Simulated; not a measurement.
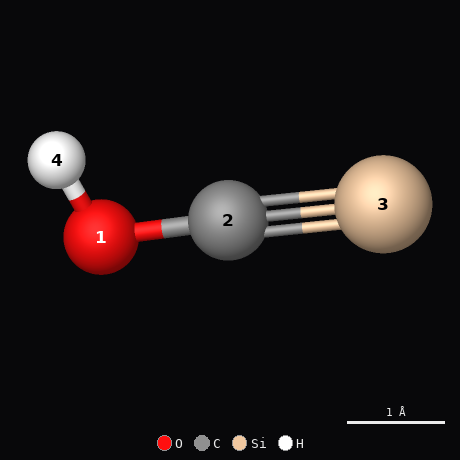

The atoms are numbered. Charge −1, singlet. Computed geometry: PBE0-D4/def2-TZVPD optimisation. No frequency run is at hand to confirm it as a minimum.

List the bonds and their lengths.

```tsv
bond	length (Å)	order
O1–C2	1.357	single
O1–H4	0.962	single
C2–Si3	1.645	triple
```

Time and hardware: the PBE0-D4/def2-TZVPD relaxation behind this (4 atoms in its input) took 13 s of wall time on 2 threads of Arm Neoverse V2. The host was shared, and the program was a development build.
